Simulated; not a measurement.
## Molecular dynamics, with input and output: C4H8S

System: C4H8S, SMILES C=C(S)CC.
Method: RKS r2SCAN, rpa/def2-SVP.

The geometry comes from this level: PBE0-D4/def2-TZVP.

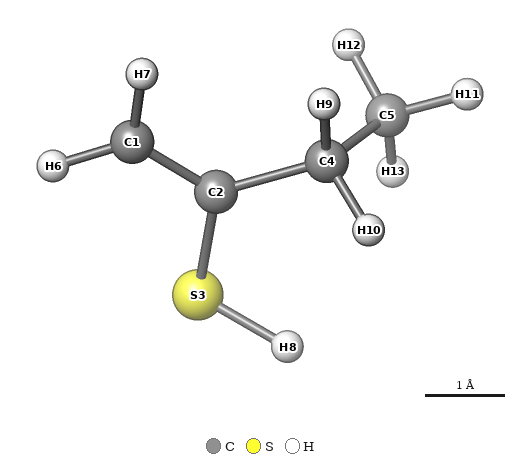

Fig. 1: The starting structure (ball-and-stick view, seen at a tilt; atoms are numbered from 1 in the order of the input).

**Outcome**

| quantity | value |
| --- | --- |
| outcome | refused by the program |
| hardware | 4 threads of Arm Neoverse V1, 23 GiB of memory available, shared host |

The program refused the input: “forces are implemented only for Hartree–Fock and Kohn–Sham states of molecules, for MP2, coupled cluster and FCI on these and for active spaces without a correction or with SC-NEVPT2: ask for no forces”

**Input**
```yaml
crystal:
  periodic: [false, false, false]
  atoms:
    - {symbol: C, position_ang: [-0.175947, 1.253635, 1.565241]}
    - {symbol: C, position_ang: [0.371101, 0.362274, 0.743275]}
    - {symbol: S, position_ang: [1.445636, -0.869167, 1.410078]}
    - {symbol: C, position_ang: [0.058967, 0.290653, -0.721033]}
    - {symbol: C, position_ang: [-0.721451, -0.953846, -1.124922]}
    - {symbol: H, position_ang: [0.072032, 1.295477, 2.618858]}
    - {symbol: H, position_ang: [-0.904425, 1.964210, 1.191786]}
    - {symbol: H, position_ang: [2.152530, -1.089306, 0.289560]}
    - {symbol: H, position_ang: [-0.505784, 1.188362, -0.988197]}
    - {symbol: H, position_ang: [0.997687, 0.333666, -1.286826]}
    - {symbol: H, position_ang: [-0.921686, -0.949078, -2.198454]}
    - {symbol: H, position_ang: [-1.677541, -0.996430, -0.598886]}
    - {symbol: H, position_ang: [-0.170418, -1.865051, -0.885781]}
basis:
  gaussian: {orbitals: def2-SVP}
hamiltonian: {xc: {name: r2SCAN}}
correlation: {method: rpa}
md: {timestep: 1 fs, n_steps: 50, ensemble: nvt_langevin, temperature: 1500, initial_velocities: maxwell_boltzmann, friction: 0.01, seed: 500}
```

Command:
```bash
dft run in.yaml --threads 4 --pin off --events-out ev --progress --plain --max-ram 10444MiB
```

**Output**
```
Error: forces are implemented only for Hartree–Fock and Kohn–Sham states of molecules, for MP2, coupled cluster and FCI on these and for active spaces without a correction or with SC-NEVPT2: ask for no forces
```

Timing: the run behind this (13 atoms in its input) lasted 0.05 s of wall time on 4 threads of Arm Neoverse V1. The machine was shared, and the program was a development build.
